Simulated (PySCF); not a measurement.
# Spin–spin coupling calculation of C₅H₃F₂N

- system: C₅H₃F₂N (3,5-Difluoropyridine)
- method: CAM-B3LYP/pcJ-1 indirect spin-spin coupling, non-relativistic, gas phase (PySCF 2.14.0)

The geometry comes from this level: PBE0-D3(BJ)/def2-SVP. Figures and captions count atoms from 1; the log counts them from 0 in places.

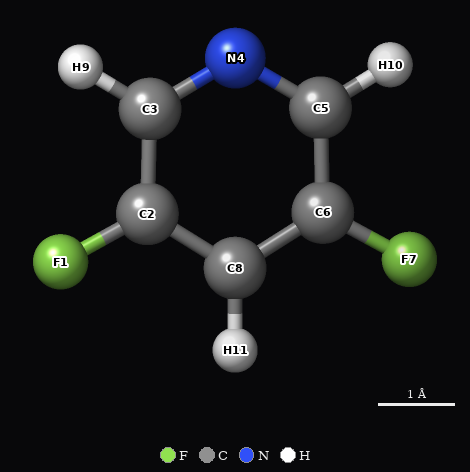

*The input geometry (ball-and-stick view, seen at a tilt; atoms are numbered from 1 in the order of the input).*

Input
```
{"job": {"kind": "j", "xc": "CAM-B3LYP", "basis": "pcJ-1"}, "charge": 0, "multiplicity": 1}
F      2.524442     0.968657     0.227699
C      1.338445     0.379851     0.154739
C      1.240967    -1.003366     0.297173
N      0.073501    -1.630867     0.229107
C     -1.033495    -0.929143     0.021045
C     -1.002197     0.456438    -0.127344
F     -2.129095     1.122836    -0.335071
C      0.201179     1.145034    -0.062028
H      2.144774    -1.596303     0.470976
H     -1.988851    -1.461094    -0.035443
H      0.249143     2.228774    -0.176262
```

The first line tells a small driver script what to run in PySCF; the rest is the geometry in Å.

Machine: 1 CPU thread, shared host.

What the program printed
```
coarse grid: 10528 points
cycle   1  E = -446.4294630782  dE =  1.683e+00  |g| = 6.935e-01  |ddm| = 3.158e+00
cycle   2  E = -446.3971827462  dE =  3.228e-02  |g| = 8.732e-01  |ddm| = 1.097e+00
cycle   3  E = -446.5146477260  dE = -1.175e-01  |g| = 7.170e-02  |ddm| = 6.028e-01
cycle   4  E = -446.5153789189  dE = -7.312e-04  |g| = 3.714e-02  |ddm| = 6.199e-02
cycle   5  E = -446.5156581157  dE = -2.792e-04  |g| = 1.068e-02  |ddm| = 3.442e-02
cycle   6  E = -446.5156816816  dE = -2.357e-05  |g| = 3.834e-03  |ddm| = 1.095e-02
cycle   7  E = -446.5156845698  dE = -2.888e-06  |g| = 5.754e-04  |ddm| = 3.500e-03
final grid: 106360 points
cycle   8  E = -446.5838717603  dE = -1.561e-04  |g| = 5.298e-03  |ddm| = 1.288e-02
cycle   9  E = -446.5838699343  dE =  1.826e-06  |g| = 6.175e-03  |ddm| = 7.375e-03
cycle  10  E = -446.5838756586  dE = -5.724e-06  |g| = 5.351e-04  |ddm| = 4.335e-03
cycle  11  E = -446.5838756933  dE = -3.472e-08  |g| = 1.940e-04  |ddm| = 4.567e-04
cycle  12  E = -446.5838757011  dE = -7.775e-09  |g| = 5.641e-05  |ddm| = 1.570e-04
cycle  13  E = -446.5838757017  dE = -6.547e-10  |g| = 2.435e-05  |ddm| = 6.418e-05
```

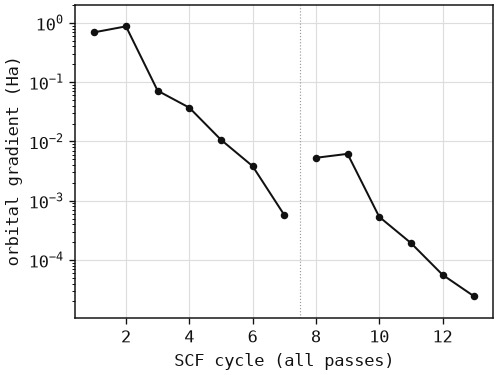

*Convergence of the self-consistent field: orbital gradient against the SCF cycle. The dotted line marks the change from a coarse to the final integration grid.*

The first 7 cycles use a coarse grid, the final grid takes over at cycle 8, and the field converges after 13 cycles in all.

```
converged SCF energy = -446.5838757017

Indirect spin-spin couplings (Hz)
  i      j    bonds     total        FC       PSO       DSO        SD
  0 F    1 C    1   -316.999  -306.222   -13.494     0.908     1.809
  0 F    2 C    2     22.769    32.789   -15.705    -0.098     5.782
  0 F    3 N    3      5.946     5.840    -1.455     0.156     1.405
  0 F    4 C    4      8.389     1.697    -0.614    -0.323     7.629
  0 F    5 C    3      0.713     4.444     0.797    -0.267    -4.261
  0 F    6 F    4     -2.626    -3.742     8.753    -1.079    -6.557
  0 F    7 C    2     20.594    32.454   -17.600    -0.110     5.851
  0 F    8 H    3     -0.309     2.177    -1.711    -0.097    -0.678
  0 F   10 H    3      8.236    11.878    -2.793    -0.122    -0.726
  1 C    2 C    1     72.265    79.115    -7.193     0.342         -
  1 C    3 N    2      4.751     4.055    -0.191    -0.003     0.891
  1 C    4 C    3      9.169     8.712     0.414     0.043         -
  1 C    5 C    2      3.966     3.849     0.027     0.090         -
  1 C    6 F    3      0.755     4.486     0.806    -0.267    -4.270
  1 C    7 C    1     74.382    81.147    -7.100     0.335         -
  1 C    8 H    2      2.861     3.875    -0.879    -0.135         -
  1 C    9 H    4     -2.532    -2.539     0.375    -0.367         -
  1 C   10 H    2     -5.693    -4.595    -0.942    -0.156         -
  2 C    3 N    1     -2.252    -7.274     6.141    -0.096    -1.023
  2 C    4 C    2     -5.991    -5.611    -0.344    -0.035         -
  2 C    5 C    3      9.230     8.771     0.415     0.044         -
  2 C    6 F    4      8.394     1.694    -0.622    -0.323     7.645
  2 C    7 C    2      3.441     3.255     0.179     0.008         -
  2 C    8 H    1    192.339   191.534    -0.242     1.047         -
  2 C    9 H    3     12.772    13.004     0.345    -0.578         -
  2 C   10 H    3      4.167     4.170     0.478    -0.480         -
  3 N    4 C    1     -2.255    -7.282     6.143    -0.096    -1.021
  3 N    5 C    2      4.725     4.027    -0.191    -0.003     0.892
  3 N    6 F    3      5.984     5.863    -1.449     0.157     1.414
  3 N    7 C    3     -3.312    -1.668    -0.068     0.007    -1.582
  3 N    8 H    2    -12.244   -13.403     1.088     0.123    -0.052
  3 N    9 H    2    -12.250   -13.409     1.087     0.124    -0.052
  3 N   10 H    4     -0.192    -0.117    -0.240     0.191    -0.027
  4 C    5 C    1     72.275    79.125    -7.193     0.342         -
  4 C    6 F    2     22.751    32.780   -15.725    -0.098     5.794
  4 C    7 C    2      3.447     3.261     0.179     0.007         -
  4 C    8 H    3     12.769    13.002     0.345    -0.578         -
  4 C    9 H    1    192.646   191.844    -0.245     1.046         -
  4 C   10 H    3      4.147     4.149     0.478    -0.480         -
  5 C    6 F    1   -316.677  -305.786   -13.568     0.909     1.767
  5 C    7 C    1     74.326    81.094    -7.103     0.335         -
  5 C    8 H    4     -2.536    -2.543     0.375    -0.367         -
  5 C    9 H    2      2.955     3.969    -0.878    -0.136         -
  5 C   10 H    2     -5.716    -4.613    -0.949    -0.154         -
  6 F    7 C    2     20.821    32.644   -17.573    -0.109     5.859
  6 F    9 H    3     -0.386     2.101    -1.711    -0.099    -0.677
  6 F   10 H    3      8.384    12.031    -2.802    -0.115    -0.731
  7 C    8 H    3      5.201     5.207     0.486    -0.492         -
  7 C    9 H    3      5.194     5.200     0.486    -0.491         -
  7 C   10 H    1    171.533   170.481     0.007     1.046         -
  8 H    9 H    4     -1.321    -1.172     1.800    -1.949         -
  8 H   10 H    4      2.074     2.187     1.849    -1.962         -
  9 H   10 H    4      2.049     2.162     1.848    -1.961         -
```

Key numbers

```csv
quantity,value
outcome,converged
total energy,−446.583876 hartree
HOMO,−8.97 eV
LUMO,−0.21 eV
dipole moment,0.97 D
wall time,48 s
peak memory,1.1 GiB
```
